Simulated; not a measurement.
**Geometry relaxation of PaSb (part 1 of 4)**

System: PaSb (P1, 4 atoms in the cell).
Method: DFT PBE+U, scalar-relativistic, plane waves, PAW, Ueff = 3 eV on Pa f, spin-polarised.

The structure was built on a prototype by a generator; it need not be a known phase. It belongs to a series of runs on one base structure; here: atoms moved at random (sigma 0.1 Å), then relaxed at fixed volume. Figures and captions count atoms from 1; the log counts them from 0 in places.

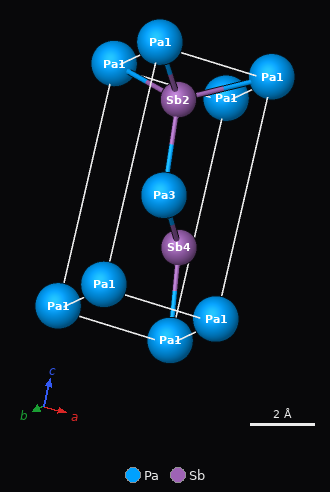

Fig. 1: The structure as given in the input (ball-and-stick view of the cell of the calculation, set on other vectors, seen at an oblique angle; atoms are numbered from 1 in the order of the input).

## The input
```yaml
crystal:
  lattice:
    - [0.0, 7.2321724624, 7.2321724624]
    - [3.6160862312, 0.0, 3.6160862312]
    - [3.6160862312, 3.6160862312, 0.0]
  atoms:
    - { symbol: Pa, position: [-0.0151204141, 0.0157302322, 0.011002112], spin: 1.91 }
    - { symbol: Sb, position: [0.133967588, 0.23310965, 0.2521485226] }
    - { symbol: Pa, position: [0.5049592963, -0.030085003, -0.0184104189], spin: 1.91 }
    - { symbol: Sb, position: [0.629216412, 0.2760960829, 0.229193833] }
basis:
  ecutwfc: 420
  ecutrho_ratio: 4
kpoints:
  mp_grid: { grid: [5, 5, 5] }
hamiltonian:
  xc: pbe
  hubbard: { sites: [{ species: Pa, l: f, u_eff: 3.0 }] }
scf:
  occupations: { method: gaussian, width: 0.05 }
  lower_state_search: "off"
output:
  forces: true
  stress: true
  eigenvalues: true
  populations: true
magnetization:
  spin_polarized: true
relax:
  f_tol: 0.02
  max_steps: 80
  cell: { stress_tol: 0.2, fix: [volume] }
checkpoint:
  read: start.run
  write: ck
  compress: false
  write_wavefunctions: false
  write_every: 100000
```

Launch command:
```bash
dft run input.yaml --threads 2 --pin off --max-ram 3072MiB --backend cpu --events-out ev --progress --plain --runs-dir out
```

## What the program printed
```
Warning: checkpoint.read: the run can stay near the saved state's solution: 4 site(s) moved relative to the saved geometry (max |Δs| = 3.009e-2 fractional); the SCF starts from the saved state under `checkpoint.density_extrapolation: transplant`, in force with no word given. A run without `checkpoint.read` takes nothing of the state. A lower free energy from it at the same positions (and U, V and field ramp, if any), with starting moments typed, shows a solution that this start missed, and an equal or higher one rules none out (checkpoint.read, Limitations, in the input reference)
Pa: projections on atomic orbitals take those of the free atom [Xe 4f14 5d10] 5f2 6s2 6p6 6d1 7s2, of charge +0.00 (hamiltonian.pseudopotentials.projection_atoms); the dataset's partial waves leave at most 6.5e-5 of an orbital's norm unspanned inside its sphere
Sb: projections on atomic orbitals take those of the free atom [Kr] 4d10 5s2 5p3, of charge +0.00 (hamiltonian.pseudopotentials.projection_atoms); the dataset's partial waves leave at most 3.6e-6 of an orbital's norm unspanned inside its sphere
band count auto-derived: 46 (N_el = 56.0; filled up to band 28; 36 by the electrons, moments and atoms)
Engine: dft, aarch64-unknown-linux-gnu
Pseudopotentials: kind: paw
Pseudopotential: Pa, paw, valence charge 13, recommended cutoff 420 eV (normal), Pa.paw
Pseudopotential: Sb, paw, valence charge 15, recommended cutoff 420 eV (normal), Sb.paw
Functional definition: PBE
  parameter kappa = 0.804
  parameter beta = 0.06672455060314922
  exchange = pbe_x(kappa = kappa, mu = beta*pi^2/3)
  correlation = pbe_c(beta = beta)
Crystal: 4 atoms, lattice volume = 189.137 Å³
Basis set: ecut = 420 eV, 3687 PW (Γ), exchange–correlation on 144×72×72 points (8 copies of the dense FFT grid, shifted against one another)
Bands: 46, of which v1, the nominal top of the filled ones, is band 28 counted from 1 (27 counted from 0)
Symmetry: 1 space group operations
Space group: P1 (ITA 1), of the structure as read, at distance tolerance 5.7e-5 Å
Magnetic group: BNS 1.1 (UNI 1), of the structure as read, at distance tolerance 5.7e-5 Å
k-points: 63 of 125 (time reversal used)
Non-local potential: Pa, projectors of the file, l = 0: 3, l = 1: 2, l = 2: 2, l = 3: 3
Non-local potential: Sb, projectors of the file, l = 0: 2, l = 1: 2, l = 2: 2, l = 3: 2
PAW form: soft (Blöchl's): semilocal exchange-correlation on the pseudo side does not see the compensation charge
PAW one-centre angular grid: Pa, 590 points (default); XC on 64 Gauss nodes
PAW one-centre angular grid: Sb, 590 points (default); XC on 64 Gauss nodes
Initial density: read from a saved state, or passed on in memory by an earlier SCF of this step, an earlier step, the calling program or the single point that the run made first, carried with its atoms to this geometry
Starting moments: Σ|m| = 3.82 μB on 2 of 4 sites; this step starts from the density that it was given
Initial wavefunctions: pseudopotential atomic-orbital guess
Functional: x = pbe(κ = 0.804, μ = 0.2195149727645171), c = pbe(β = 0.06672455060314922)
iter 1 solved again at ethr=4.00e-4 eV; its pass at ethr=3.10e-3 eV (dr2=2.24e-1 eV) is discarded
SCF iter   1: F=—  HF=-40260.059052 eV  |F-HF|=—  |Δ(HF+E_count)|=         —  Δρ=1.32e-2 (↑1.32e-2 ↓8.13e-3)  dr2=2.25e-1  dr2_m=1.22e-1  M=3.021 μB ∫|m|=3.225 μB  β_m=0.30  ethr=4.00e-4  ⟨swp⟩=1.0  Hψ=29071  notcnv=0
preconditioner: auto → Kerker (q_TF=auto, 2.227 Å⁻¹)  [metal: Δε(μ)=0.001 eV  Ē_g=4.466 eV  σ=0.050 eV  W_gap=0.01  n_scr=28 (ndim 8)  ℏωp=12.1 eV  f_vac=0.024  D(μ)=6.38/eV (n_scr^D=48)]
spin=Collinear: Kerker preconditioning applied to the charge; magnetization (m = ρ↑ − ρ↓) channel mixes plain (no charge-response kernel on spin).
SCF iter   2: F=—  HF=-40260.104930 eV  |F-HF|=—  |Δ(HF+E_count)|=   4.59e-2  Δρ=9.58e-3 (↑9.58e-3 ↓5.82e-3)  dr2=1.19e-1  dr2_m=6.27e-2  M=2.993 μB ∫|m|=3.196 μB  β_m=0.65  ethr=4.00e-4  ⟨swp⟩=2.0  Hψ=7599  notcnv=0
SCF iter   3: F=—  HF=-40260.167151 eV  |F-HF|=—  |Δ(HF+E_count)|=   6.22e-2  Δρ=1.63e-3 (↑1.63e-3 ↓6.17e-4)  dr2=1.77e-2  dr2_m=1.04e-3  M=2.942 μB ∫|m|=3.140 μB  β_m=0.62  ethr=2.12e-4  ⟨swp⟩=2.3  Hψ=10896  notcnv=0
SCF iter   4: F=—  HF=-40260.167570 eV  |F-HF|=—  |Δ(HF+E_count)|=   4.19e-4  Δρ=5.98e-4 (↑5.98e-4 ↓3.36e-4)  dr2=1.56e-3  dr2_m=1.37e-4  M=2.929 μB ∫|m|=3.126 μB  β_m=0.78  ethr=3.16e-5  ⟨swp⟩=2.0  Hψ=7924  notcnv=0
SCF iter   5: F=—  HF=-40260.168435 eV  |F-HF|=—  |Δ(HF+E_count)|=   8.65e-4  Δρ=2.72e-4 (↑2.72e-4 ↓1.46e-4)  dr2=3.34e-4  dr2_m=3.45e-5  M=2.914 μB ∫|m|=3.109 μB  β_m=0.89  ethr=2.79e-6  ⟨swp⟩=2.2  Hψ=7776  notcnv=0
SCF iter   6: F=—  HF=-40260.168859 eV  |F-HF|=—  |Δ(HF+E_count)|=   4.25e-4  Δρ=1.61e-4 (↑1.61e-4 ↓5.32e-5)  dr2=8.36e-5  dr2_m=1.31e-5  M=2.903 μB ∫|m|=3.096 μB  β_m=0.95  ethr=5.97e-7  ⟨swp⟩=2.0  Hψ=8861  notcnv=0
SCF iter   7: F=—  HF=-40260.169087 eV  |F-HF|=—  |Δ(HF+E_count)|=   2.27e-4  Δρ=1.12e-4 (↑1.12e-4 ↓3.74e-5)  dr2=2.22e-5  dr2_m=6.22e-6  M=2.894 μB ∫|m|=3.086 μB  β_m=0.97  ethr=1.49e-7  ⟨swp⟩=2.0  Hψ=9231  notcnv=0
SCF iter   8: F=—  HF=-40260.169214 eV  |F-HF|=—  |Δ(HF+E_count)|=   1.28e-4  Δρ=9.24e-5 (↑9.24e-5 ↓2.29e-5)  dr2=1.75e-5  dr2_m=4.15e-6  M=2.895 μB ∫|m|=3.085 μB  β_m=0.88  ethr=3.97e-8  ⟨swp⟩=2.0  Hψ=9241  notcnv=0
SCF iter   9: F=—  HF=-40260.169383 eV  |F-HF|=—  |Δ(HF+E_count)|=   1.68e-4  Δρ=4.73e-5 (↑4.73e-5 ↓2.05e-5)  dr2=8.62e-6  dr2_m=1.05e-6  M=2.894 μB ∫|m|=3.084 μB  β_m=0.99  ethr=3.12e-8  ⟨swp⟩=2.5  Hψ=9535  notcnv=0
SCF iter  10: F=—  HF=-40260.169429 eV  |F-HF|=—  |Δ(HF+E_count)|=   4.60e-5  Δρ=2.70e-5 (↑2.70e-5 ↓1.40e-5)  dr2=3.16e-6  dr2_m=3.61e-7  M=2.897 μB ∫|m|=3.088 μB  β_m=1.00  ethr=1.54e-8  ⟨swp⟩=2.3  Hψ=9395  notcnv=0
SCF iter  11: F=—  HF=-40260.169443 eV  |F-HF|=—  |Δ(HF+E_count)|=   1.46e-5  Δρ=3.03e-5 (↑3.03e-5 ↓7.02e-6)  dr2=3.68e-6  dr2_m=3.87e-7  M=2.901 μB ∫|m|=3.092 μB  β_m=1.00  ethr=5.64e-9  ⟨swp⟩=2.2  Hψ=9327  notcnv=0
SCF iter  12: F=—  HF=-40260.169453 eV  |F-HF|=—  |Δ(HF+E_count)|=   9.75e-6  Δρ=2.14e-5 (↑2.14e-5 ↓6.81e-6)  dr2=5.16e-7  dr2_m=1.95e-7  M=2.902 μB ∫|m|=3.093 μB  β_m=1.00  ethr=5.64e-9  ⟨swp⟩=2.0  Hψ=9216  notcnv=0
SCF iter  13: F=—  HF=-40260.169462 eV  |F-HF|=—  |Δ(HF+E_count)|=   8.97e-6  Δρ=2.15e-5 (↑2.15e-5 ↓2.10e-6)  dr2=6.56e-7  dr2_m=2.05e-7  M=2.903 μB ∫|m|=3.094 μB  β_m=1.00  ethr=9.21e-10  ⟨swp⟩=2.0  Hψ=9362  notcnv=0
SCF iter  14: F=—  HF=-40260.169473 eV  |F-HF|=—  |Δ(HF+E_count)|=   1.08e-5  Δρ=1.92e-5 (↑1.92e-5 ↓2.30e-6)  dr2=2.11e-7  dr2_m=1.69e-7  M=2.904 μB ∫|m|=3.095 μB  β_m=1.00  ethr=9.21e-10  ⟨swp⟩=2.0  Hψ=9372  notcnv=0
SCF iter  15: F=—  HF=-40260.169484 eV  |F-HF|=—  |Δ(HF+E_count)|=   1.12e-5  Δρ=1.87e-5 (↑1.87e-5 ↓1.80e-6)  dr2=1.77e-7  dr2_m=1.61e-7  M=2.904 μB ∫|m|=3.095 μB  β_m=0.21  ethr=1.79e-10  ⟨swp⟩=6.0  Hψ=23278  notcnv=0
SCF iter  16: F=—  HF=-40260.169496 eV  |F-HF|=—  |Δ(HF+E_count)|=   1.20e-5  Δρ=1.84e-5 (↑1.84e-5 ↓1.62e-6)  dr2=1.67e-7  dr2_m=1.55e-7  M=2.904 μB ∫|m|=3.095 μB  β_m=0.07  ethr=3.16e-10  ⟨swp⟩=2.2  Hψ=9455  notcnv=0
SCF iter  17: F=—  HF=-40260.169508 eV  |F-HF|=—  |Δ(HF+E_count)|=   1.16e-5  Δρ=1.81e-5 (↑1.81e-5 ↓1.43e-6)  dr2=1.48e-7  dr2_m=1.50e-7  M=2.904 μB ∫|m|=3.095 μB  β_m=0.06  ethr=2.98e-10  ⟨swp⟩=2.5  Hψ=9495  notcnv=0
SCF iter  18: F=—  HF=-40260.169536 eV  |F-HF|=—  |Δ(HF+E_count)|=   2.80e-5  Δρ=1.74e-5 (↑1.74e-5 ↓1.23e-6)  dr2=1.37e-7  dr2_m=1.38e-7  M=2.904 μB ∫|m|=3.095 μB  β_m=0.19  ethr=2.65e-10  ⟨swp⟩=3.1  Hψ=12103  notcnv=0
SCF iter  19: F=—  HF=-40260.169599 eV  |F-HF|=—  |Δ(HF+E_count)|=   6.36e-5  Δρ=1.58e-5 (↑1.58e-5 ↓1.67e-6)  dr2=1.33e-7  dr2_m=1.12e-7  M=2.905 μB ∫|m|=3.096 μB  β_m=0.66  ethr=2.45e-10  ⟨swp⟩=3.8  Hψ=13533  notcnv=0
SCF iter  20: F=—  HF=-40260.169722 eV  |F-HF|=—  |Δ(HF+E_count)|=   1.22e-4  Δρ=3.92e-5 (↑3.92e-5 ↓1.96e-6)  dr2=9.42e-7  dr2_m=6.76e-7  M=2.907 μB ∫|m|=3.098 μB  β_m=0.12  ethr=2.37e-10  ⟨swp⟩=4.2  Hψ=15099  notcnv=0  recentre
SCF iter  21: F=—  HF=-40260.169673 eV  |F-HF|=—  |Δ(HF+E_count)|=   4.84e-5  Δρ=1.76e-5 (↑1.76e-5 ↓4.21e-6)  dr2=3.14e-7  dr2_m=1.39e-7  M=2.905 μB ∫|m|=3.096 μB  β_m=0.77  ethr=2.37e-10  ⟨swp⟩=4.0  Hψ=13874  notcnv=0
SCF iter  22: F=—  HF=-40260.169657 eV  |F-HF|=—  |Δ(HF+E_count)|=   1.61e-5  Δρ=1.62e-4 (↑1.62e-4 ↓4.59e-6)  dr2=1.48e-5  dr2_m=1.14e-5  M=2.910 μB ∫|m|=3.101 μB  β_m=0.64  ethr=2.37e-10  ⟨swp⟩=5.1  Hψ=16871  notcnv=0  recentre
SCF iter  23: F=—  HF=-40260.169729 eV  |F-HF|=—  |Δ(HF+E_count)|=   7.16e-5  Δρ=1.18e-4 (↑1.18e-4 ↓4.83e-6)  dr2=8.20e-6  dr2_m=6.08e-6  M=2.909 μB ∫|m|=3.100 μB  β_m=0.97  ethr=2.37e-10  ⟨swp⟩=3.9  Hψ=13697  notcnv=0
SCF iter  24: F=—  HF=-40260.169738 eV  |F-HF|=—  |Δ(HF+E_count)|=   9.62e-6  Δρ=1.19e-4 (↑1.19e-4 ↓6.67e-6)  dr2=1.13e-5  dr2_m=6.14e-6  M=2.908 μB ∫|m|=3.099 μB  β_m=0.99  ethr=2.37e-10  ⟨swp⟩=3.1  Hψ=12926  notcnv=0
SCF iter  25: F=—  HF=-40260.169770 eV  |F-HF|=—  |Δ(HF+E_count)|=   3.17e-5  Δρ=8.71e-5 (↑8.71e-5 ↓4.79e-6)  dr2=4.43e-6  dr2_m=3.30e-6  M=2.908 μB ∫|m|=3.099 μB  β_m=0.99  ethr=2.37e-10  ⟨swp⟩=3.7  Hψ=13229  notcnv=0
SCF iter  26: F=—  HF=-40260.169772 eV  |F-HF|=—  |Δ(HF+E_count)|=   1.85e-6  Δρ=5.23e-5 (↑5.23e-5 ↓3.93e-6)  dr2=1.74e-6  dr2_m=1.20e-6  M=2.908 μB ∫|m|=3.099 μB  β_m=0.36  ethr=2.37e-10  ⟨swp⟩=4.0  Hψ=13777  notcnv=0
SCF iter  27: F=—  HF=-40260.169777 eV  |F-HF|=—  |Δ(HF+E_count)|=   4.97e-6  Δρ=7.89e-5 (↑7.89e-5 ↓6.51e-6)  dr2=3.77e-6  dr2_m=2.75e-6  M=2.910 μB ∫|m|=3.101 μB  β_m=0.84  ethr=2.37e-10  ⟨swp⟩=4.0  Hψ=13843  notcnv=0
SCF iter  28: F=—  HF=-40260.169765 eV  |F-HF|=—  |Δ(HF+E_count)|=   1.18e-5  Δρ=9.91e-5 (↑9.91e-5 ↓3.75e-6)  dr2=5.56e-6  dr2_m=4.26e-6  M=2.909 μB ∫|m|=3.100 μB  β_m=0.29  ethr=2.37e-10  ⟨swp⟩=3.7  Hψ=13202  notcnv=0
SCF iter  29: F=—  HF=-40260.169795 eV  |F-HF|=—  |Δ(HF+E_count)|=   3.04e-5  Δρ=5.32e-5 (↑5.32e-5 ↓3.58e-6)  dr2=1.80e-6  dr2_m=1.22e-6  M=2.910 μB ∫|m|=3.101 μB  β_m=0.96  ethr=2.37e-10  ⟨swp⟩=3.8  Hψ=13606  notcnv=0
SCF iter  30: F=—  HF=-40260.169819 eV  |F-HF|=—  |Δ(HF+E_count)|=   2.36e-5  Δρ=4.88e-5 (↑4.88e-5 ↓5.27e-6)  dr2=3.75e-6  dr2_m=1.02e-6  M=2.911 μB ∫|m|=3.103 μB  β_m=0.59  ethr=2.37e-10  ⟨swp⟩=3.7  Hψ=13242  notcnv=0
SCF iter  31: F=—  HF=-40260.169852 eV  |F-HF|=—  |Δ(HF+E_count)|=   3.35e-5  Δρ=2.25e-5 (↑2.25e-5 ↓8.90e-6)  dr2=1.94e-6  dr2_m=2.22e-7  M=2.917 μB ∫|m|=3.108 μB  β_m=0.99  ethr=2.37e-10  ⟨swp⟩=4.0  Hψ=14053  notcnv=0
SCF iter  32: F=—  HF=-40260.169870 eV  |F-HF|=—  |Δ(HF+E_count)|=   1.71e-5  Δρ=1.88e-5 (↑1.88e-5 ↓7.89e-6)  dr2=1.51e-6  dr2_m=1.67e-7  M=2.918 μB ∫|m|=3.109 μB  β_m=0.99  ethr=2.37e-10  ⟨swp⟩=3.9  Hψ=13659  notcnv=0
SCF iter  33: F=—  HF=-40260.169875 eV  |F-HF|=—  |Δ(HF+E_count)|=   5.74e-6  Δρ=1.83e-5 (↑1.83e-5 ↓4.71e-6)  dr2=2.10e-6  dr2_m=1.47e-7  M=2.918 μB ∫|m|=3.109 μB  β_m=1.00  ethr=2.37e-10  ⟨swp⟩=3.5  Hψ=12315  notcnv=0
SCF iter  34: F=—  HF=-40260.169880 eV  |F-HF|=—  |Δ(HF+E_count)|=   4.27e-6  Δρ=1.42e-5 (↑1.42e-5 ↓2.69e-6)  dr2=7.30e-7  dr2_m=9.06e-8  M=2.916 μB ∫|m|=3.108 μB  β_m=1.00  ethr=2.37e-10  ⟨swp⟩=3.6  Hψ=12355  notcnv=0
SCF iter  35: F=—  HF=-40260.169881 eV  |F-HF|=—  |Δ(HF+E_count)|=   1.89e-6  Δρ=8.58e-6 (↑8.58e-6 ↓2.41e-6)  dr2=1.08e-7  dr2_m=3.21e-8  M=2.916 μB ∫|m|=3.108 μB  β_m=1.00  ethr=2.37e-10  ⟨swp⟩=3.1  Hψ=12230  notcnv=0
SCF iter  36: F=—  HF=-40260.169883 eV  |F-HF|=—  |Δ(HF+E_count)|=   1.54e-6  Δρ=8.68e-6 (↑8.68e-6 ↓2.36e-6)  dr2=8.30e-8  dr2_m=3.28e-8  M=2.916 μB ∫|m|=3.107 μB  β_m=1.00  ethr=1.79e-10  ⟨swp⟩=6.1  Hψ=23667  notcnv=0
SCF iter  37: F=—  HF=-40260.169884 eV  |F-HF|=—  |Δ(HF+E_count)|=   1.23e-6  Δρ=7.98e-6 (↑7.98e-6 ↓1.67e-6)  dr2=1.77e-7  dr2_m=2.62e-8  M=2.916 μB ∫|m|=3.107 μB  β_m=1.00  ethr=1.48e-10  ⟨swp⟩=6.0  Hψ=22593  notcnv=0
SCF iter  38: F=—  HF=-40260.169885 eV  |F-HF|=—  |Δ(HF+E_count)|=   1.00e-6  Δρ=7.21e-6 (↑7.21e-6 ↓1.19e-6)  dr2=7.96e-8  dr2_m=2.42e-8  M=2.916 μB ∫|m|=3.107 μB  β_m=1.00  ethr=1.48e-10  ⟨swp⟩=3.0  Hψ=20223  notcnv=0
SCF iter  39: F=—  HF=-40260.169887 eV  |F-HF|=—  |Δ(HF+E_count)|=   1.53e-6  Δρ=7.07e-6 (↑7.07e-6 ↓1.10e-6)  dr2=7.56e-8  dr2_m=2.15e-8  M=2.916 μB ∫|m|=3.108 μB  β_m=1.00  ethr=1.42e-10  ⟨swp⟩=5.9  Hψ=22753  notcnv=0
SCF iter  40: F=—  HF=-40260.169889 eV  |F-HF|=—  |Δ(HF+E_count)|=   2.01e-6  Δρ=6.49e-6 (↑6.49e-6 ↓1.26e-6)  dr2=9.79e-8  dr2_m=1.76e-8  M=2.916 μB ∫|m|=3.108 μB  β_m=0.34  ethr=1.35e-10  ⟨swp⟩=5.8  Hψ=20781  notcnv=0
SCF iter  41: F=—  HF=-40260.169891 eV  |F-HF|=—  |Δ(HF+E_count)|=   2.01e-6  Δρ=5.18e-6 (↑5.18e-6 ↓4.66e-7)  dr2=1.37e-8  dr2_m=1.22e-8  M=2.917 μB ∫|m|=3.108 μB  β_m=1.00  ethr=1.35e-10  ⟨swp⟩=5.8  Hψ=22701  notcnv=0
SCF iter  42: F=—  HF=-40260.169892 eV  |F-HF|=—  |Δ(HF+E_count)|=   1.25e-6  Δρ=5.09e-6 (↑5.09e-6 ↓3.69e-7)  dr2=1.22e-8  dr2_m=1.18e-8  M=2.917 μB ∫|m|=3.108 μB  β_m=0.41  ethr=2.44e-11  ⟨swp⟩=4.3  Hψ=16919  notcnv=0
SCF iter  43: F=—  HF=-40260.169894 eV  |F-HF|=—  |Δ(HF+E_count)|=   2.41e-6  Δρ=5.02e-6 (↑5.02e-6 ↓3.25e-7)  dr2=1.41e-8  dr2_m=1.15e-8  M=2.917 μB ∫|m|=3.109 μB  β_m=0.35  ethr=2.18e-11  ⟨swp⟩=5.8  Hψ=22745  notcnv=0
SCF iter  44: F=—  HF=-40260.169898 eV  |F-HF|=—  |Δ(HF+E_count)|=   3.91e-6  Δρ=4.77e-6 (↑4.77e-6 ↓3.34e-7)  dr2=1.01e-8  dr2_m=1.04e-8  M=2.918 μB ∫|m|=3.109 μB  β_m=0.21  ethr=2.18e-11  ⟨swp⟩=6.1  Hψ=23346  notcnv=0
```
